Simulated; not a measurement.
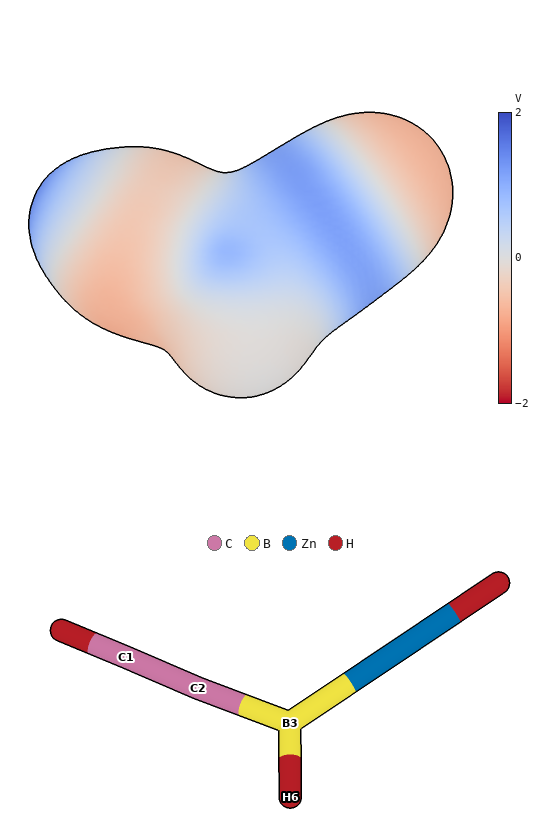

The picture shows: C2H3BZn. The molecular electrostatic potential painted on the density surface at 0.001 e/bohr³, seen at a tilt; red is negative and blue positive. The bare structure is drawn below in the same view.

Geometry: PBE0-D4/def2-TZVP.

Theory: RKS PBE0-D4/def2-TZVPP.

```xyz
7

C    -2.1145   -0.0081   -0.1359
C    -0.9763   -0.1006    0.2756
B     0.4472   -0.1962    0.7207
Zn    1.9845    0.2202   -0.6158
H    -3.1184    0.0695   -0.4850
H     0.6435   -0.5170    1.8586
H     3.1340    0.5322   -1.6180
```

Where is the surface potential most negative and most positive?

Answer. The most negative region (about −0.7 V, or −16 kcal/mol for a unit charge) lies over C1, C2 and H7, the most positive (about +1.5 V, or +35 kcal/mol for a unit charge) over H5.

Run time: the PBE0-D4/def2-TZVPP single point behind this (7 atoms in its input) needed 3.2 s of wall time on 2 threads of Arm Neoverse V2. The host was shared with other jobs. The program was a development build.
